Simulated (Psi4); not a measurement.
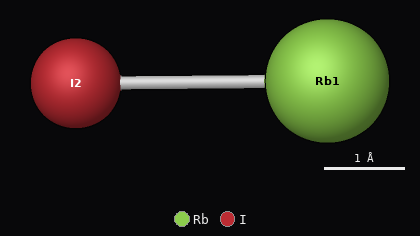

**Figure 1.** The structure (ball-and-stick view, seen on its broad side; atoms are numbered from 1 in the order of the input). Sticks mark near contacts. Bond lengths as drawn: I–Rb 3.18 Å.

**Field calculation of RbI**

System: RbI, SMILES [Rb][I].
Method: FNO-CISD/def2-SV(P), RHF, in an applied electric field (Psi4 1.11).

### Input file (irb.py)
```python
import psi4

psi4.set_memory('1600 MB')
psi4.set_num_threads(1)
psi4.set_output_file('output.dat', False)

mol = psi4.geometry("""
0 1
Rb     0.000000     0.000000     0.000000
I      0.000000     0.000000     3.176879
units angstrom
symmetry c1
no_reorient
no_com
""")

psi4.set_options({
    'scf_type': 'df',
    'num_frozen_docc': 4,
    'perturb_h': True,
    'perturb_with': 'dipole',
    'perturb_dipole': [0.005, 0.0, 0.0],
    'basis_guess': 'STO-3G',
    'e_convergence': 1e-05,
})

E = psi4.energy("fno-cisd/def2-SV(P)", molecule=mol)
print(f'fno-cisd/def2-SV(P) energy: {E:.10f} Eh')
```

Run as:
```bash
python irb.py
```

### What the program printed
```
Psi4 1.11 release

  //>>>>>>>>>>>>>>>>>>>>>>>>>>>>>>>>>>>//
  //      Guess SCF, STO-3G Basis      //
  //<<<<<<<<<<<<<<<<<<<<<<<<<<<<<<<<<<<//

   => Loading Basis Set <=

    Name: STO-3G
    Role: ORBITAL
    Keyword: BASIS

         ---------------------------------------------------------
                           SCF Castup computation
         ---------------------------------------------------------
                                   SCF
                              RHF Reference
                        1 Threads,   1525 MiB Core
         ---------------------------------------------------------

  ==> Geometry <==

    Molecular point group: c1
    Full point group: C_inf_v

    Geometry (in Angstrom), charge = 0, multiplicity = 1:

       Center              X                  Y                   Z               Mass
    ------------   -----------------  -----------------  -----------------  -----------------
         RB           0.000000000000     0.000000000000     0.000000000000    84.911789737900
         I            0.000000000000     0.000000000000     3.176879000000   126.904471900000

  Running in c1 symmetry.

  Rotational constants: A = ************  B =      0.01316  C =      0.01316 [cm^-1]
  Rotational constants: A = ************  B =    394.58350  C =    394.58350 [MHz]
  Nuclear repulsion =  326.646532689431979

  Charge       = 0
  Multiplicity = 1
  Electrons    = 90
  Nalpha       = 45
  Nbeta        = 45

  ==> Algorithm <==

  SCF Algorithm Type is DF.
  DIIS enabled.
  MOM disabled.
  Fractional occupation disabled.
  Guess Type is SAD.
  Energy threshold   = 1.00e-05
  Density threshold  = 1.00e-08
  Integral threshold = 1.00e-12

  ==> Primary Basis <==

  Basis Set: STO-3G
    Blend: STO-3G
    Number of shells: 21
    Number of basis functions: 49
    Number of Cartesian functions: 52
    Spherical Harmonics?: true
    Max angular momentum: 2

   => Loading Basis Set <=

    Name: (STO-3G AUX)
    Role: JKFIT
    Keyword: DF_BASIS_SCF

  ==> Integral Setup <==

  DFHelper Memory: AOs need 0.006 GiB; user supplied 1.118 GiB.
  SCF_SUBTYPE=INCORE selected. In-core MEM_DF algorithm will be used.
  Using in-core AOs.

  ==> MemDFJK: Density-Fitted J/K Matrices <==

    J tasked:                   Yes
    K tasked:                   Yes
    wK tasked:                   No
    Memory [MiB]:              1144
    Algorithm:                 Core
    Schwarz Cutoff:           1E-12
    Mask sparsity (%):      25.9892
    Fitting Condition:        1E-10

   => Auxiliary Basis Set <=

  Basis Set: (STO-3G AUX)
    Blend: DEF2-UNIVERSAL-JKFIT
    Number of shells: 77
    Number of basis functions: 329
    Number of Cartesian functions: 448
    Spherical Harmonics?: true
    Max angular momentum: 5

  Perturbing V by 0.005000 mu(x).
  Minimum eigenvalue in the overlap matrix is 2.9217940362E-01.
  Reciprocal condition number of the overlap matrix is 1.6157430724E-01.
    Using symmetric orthogonalization.

  ==> Pre-Iterations <==

  SCF Guess: Superposition of Atomic Densities via on-the-fly atomic UHF (no occupation information).

   -------------------------
    Irrep   Nso     Nmo
   -------------------------
     A         49      49
   -------------------------
    Total      49      49
   -------------------------

  ==> Iterations <==

                           Total Energy        Delta E     RMS |[F,P]|

   @DF-RHF iter SAD: -9864.94625895108220   -9.86495e+03   0.00000e+00
   @DF-RHF iter   1: -9866.53509440221933   -1.58884e+00   2.50028e-03 ADIIS/DIIS
   @DF-RHF iter   2: -9866.55841059955856   -2.33162e-02   6.42250e-04 ADIIS/DIIS
   @DF-RHF iter   3: -9866.56024319709650   -1.83260e-03   1.83351e-04 ADIIS/DIIS
   @DF-RHF iter   4: -9866.56046820235861   -2.25005e-04   2.10579e-05 DIIS
   @DF-RHF iter   5: -9866.56047067502368   -2.47267e-06   2.77581e-06 DIIS
   @DF-RHF iter   6: -9866.56047072703223   -5.20085e-08   3.05344e-07 DIIS
   @DF-RHF iter   7: -9866.56047072728325   -2.51021e-10   4.44478e-08 DIIS
   @DF-RHF iter   8: -9866.56047072729962   -1.63709e-11   3.68511e-09 DIIS
  Energy and wave function converged.

  ==> Post-Iterations <==

    Orbital Energies [Eh]
    ---------------------

    Doubly Occupied:

       1A   -1191.701188     2A   -585.267918     3A   -176.838571
       4A   -169.158674     5A   -169.158674     6A   -169.158341
       7A    -83.809533     8A    -80.425136     9A    -80.424598
      10A    -80.424598    11A    -36.288803    12A    -33.005755
      13A    -33.004502    14A    -33.004502    15A    -22.136032
      16A    -22.134760    17A    -22.134760    18A    -22.134264
      19A    -22.134264    20A    -11.625955    21A     -8.693678
      22A     -8.693677    23A     -8.692081    24A     -6.462776
      25A     -4.999880    26A     -4.995061    27A     -4.995057
      28A     -2.455785    29A     -2.455785    30A     -2.454283
      31A     -2.453989    32A     -2.453989    33A     -1.569528
      34A     -1.568200    35A     -1.568199    36A     -1.564032
      37A     -1.564032    38A     -1.483819    39A     -0.787335
      40A     -0.787332    41A     -0.785662    42A     -0.505841
      43A     -0.147954    44A     -0.136487    45A     -0.136340

    Virtual:

      46A      0.239668    47A      0.525547    48A      0.525722
      49A      0.621094

    Final Occupation by Irrep:
              A
    DOCC [    45 ]
    NA   [    45 ]
    NB   [    45 ]

  @DF-RHF Final Energy: -9866.56047072729962

   => Energetics <=

    Nuclear Repulsion Energy =            326.6465326894319787
    One-Electron Energy =              -14153.6507439613287715
    Two-Electron Energy =                3960.4437405445974036
    Total Energy =                      -9866.5604707272996166

Computation Completed

  //>>>>>>>>>>>>>>>>>>>>>>>>>>>>>>>>>>>//
  //                SCF                //
  //<<<<<<<<<<<<<<<<<<<<<<<<<<<<<<<<<<<//

   => Loading Basis Set <=

    Name: DEF2-SV(P)
    Role: ORBITAL
    Keyword: BASIS

    !!!  WARNING: ECP capability is in beta. Please check occupations closely.  !!!

         ---------------------------------------------------------
                                   SCF
                              RHF Reference
                        1 Threads,   1525 MiB Core
         ---------------------------------------------------------

  ==> Geometry <==

    Molecular point group: c1
    Full point group: C_inf_v

    Geometry (in Angstrom), charge = 0, multiplicity = 1:

       Center              X                  Y                   Z               Mass
    ------------   -----------------  -----------------  -----------------  -----------------
         RB           0.000000000000     0.000000000000     0.000000000000    84.911789737900
         I            0.000000000000     0.000000000000     3.176879000000   126.904471900000

  Running in c1 symmetry.

  Rotational constants: A = ************  B =      0.01316  C =      0.01316 [cm^-1]
  Rotational constants: A = ************  B =    394.58350  C =    394.58350 [MHz]
  Nuclear repulsion =   37.478566983744109

  Charge       = 0
  Multiplicity = 1
  Electrons    = 34
  Nalpha       = 17
  Nbeta        = 17

  ==> Algorithm <==

  SCF Algorithm Type is DF.
  DIIS enabled.
  MOM disabled.
  Fractional occupation disabled.
  Guess Type is SAD.
  Energy threshold   = 1.00e-05
  Density threshold  = 1.00e-08
  Integral threshold = 1.00e-12

  ==> Primary Basis <==

  Basis Set: DEF2-SV(P)
    Blend: DEF2-SV(P)
    Number of shells: 20
    Number of basis functions: 50
    Number of Cartesian functions: 54
    Spherical Harmonics?: true
    Max angular momentum: 2

  Core potential: DEF2-SV(P)
    Number of shells: 8
    Number of ECP primitives: 39
    Number of ECP core electrons: 56
    Max angular momentum: 3

   => Loading Basis Set <=

    Name: (DEF2-SV(P) AUX)
    Role: JKFIT
    Keyword: DF_BASIS_SCF

  Computing basis projection from STO-3G to DEF2-SV(P)
```

### Standard output
```
Traceback (most recent call last):
  [frames left out]
psi4.driver.p4util.exceptions.ValidationError: Projecting from basis (STO-3G) with (0) ECP electrons to basis (DEF2-SV(P)) with (56) ECP electrons will be a disaster. Select a compatible cast-up basis with `set guess_basis YOUR_BASIS_HERE`.
```

### Outcome

```json
{"quantity": "outcome", "value": "refused by the program"}
{"quantity": "hardware", "value": "1 thread of Intel Xeon @ 2.90GHz (Ice Lake), 192 GiB of memory available, shared host"}
```

### What went wrong

Settings chosen away from the usual ones: basis_guess set to STO-3G; e_convergence set to 1e-05. The program refused the input: “psi4.driver.p4util.exceptions.ValidationError: Projecting from basis (STO-3G) with (0) ECP electrons to basis (DEF2-SV(P)) with (56) ECP electrons will be a disaster. Select a compatible cast-up basis with `set guess_basis YOUR_BASIS_HERE`.”

The Psi4 run behind this (2 atoms in its input) lasted 2.6 s of wall time on one thread of Intel Xeon Platinum 8375C (Ice Lake). The machine was shared with other jobs.
